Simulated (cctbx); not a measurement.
# Bonding in the diffraction of Cu₃Au

Cu₃Au (space group Pm3̄m, No. 221), with a = 3.797 Å. Static structure factors of the conventional cell, from a PBE density from GPAW (a 450 eV cutoff and 6 × 6 × 6 k-points), are set against those of free spherical atoms at the same places. The cell and the atoms were relaxed with PBE first. The right panel gives the relative changes of the structure factors for X-rays and for electrons, without the weakest reflections.

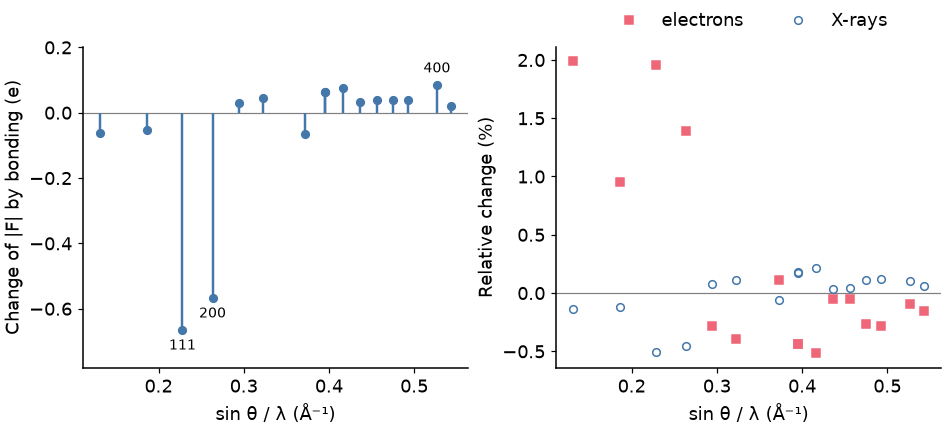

Among the reflections shown the largest change is on 111: |F| goes from 131.95 to 131.29 e, a change of −0.5 %. Past 0.37 Å⁻¹ no reflection shown changes by more than 0.09 e. The outer electrons, which bonding moves, are spread out in space, so they scatter to low angles; the compact cores rule the rest. Electrons feel the nuclei and the electrons together, and at low angles the two nearly cancel, so the same change of density weighs more: for electrons the structure factor of 100 changes by 2.0 %, for X-rays by −0.1 %.

Values given without a source come from calculations.

Wall times in the study that this comes from, which may hold more runs than are used here (Cu3Au), on shared hosts:

| program | run | level | atoms | k-mesh | cutoff | hardware | wall time |
| --- | --- | --- | --- | --- | --- | --- | --- |
| GPAW | SCF and density | PBE | 4 | 6×6×6 | 450 eV | 4 MPI ranks of Arm Neoverse N1 | 13 s |
| cctbx | structure factors | – | – | – | – | 1 thread of Arm Neoverse N1 | 0.46 s |

Each time is that of one step. Some steps read the files of earlier runs, which need not all be listed here.
